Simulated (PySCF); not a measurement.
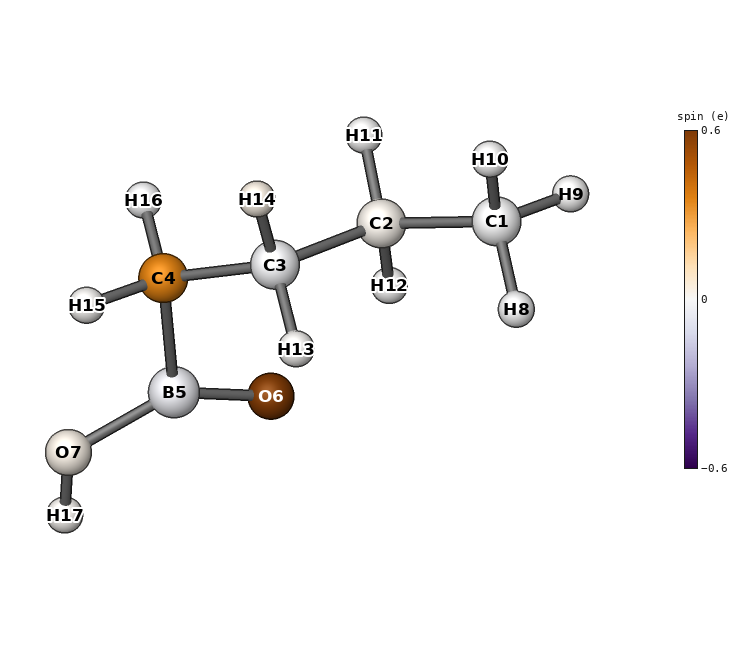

Atoms are coloured by their Mulliken spin populations. Charge 0, doublet. The geometry was computed by an optimisation with GFN2-xTB. No frequency run is at hand to confirm it as a minimum. Level of theory: UKS B3LYP, pcH-1 on B C H O, non-relativistic (PySCF 2.14.0).

List the Mulliken spin populations.

| atom | value (e) |
| --- | --- |
| C1 | 0.00 |
| C2 | 0.02 |
| C3 | −0.02 |
| C4 | 0.36 |
| B5 | −0.04 |
| O6 | 0.59 |
| O7 | 0.03 |
| H8 | 0.00 |
| H9 | 0.00 |
| H10 | 0.00 |
| H11 | 0.00 |
| H12 | 0.00 |
| H13 | 0.01 |
| H14 | 0.03 |
| H15 | 0.01 |
| H16 | −0.01 |
| H17 | 0.01 |

Mulliken values depend strongly on the basis set. The geometry is semi-empirical. Around B such bond lengths and angles can be off by a tenth of an ångström or more and by several degrees, and values that hang on the shape move with them.

Time and hardware: the PySCF run behind this (17 atoms in its input) took 66 s (wall time) on one thread of Arm Neoverse V1, with a peak memory of 0.98 GiB. The host was shared with other jobs.
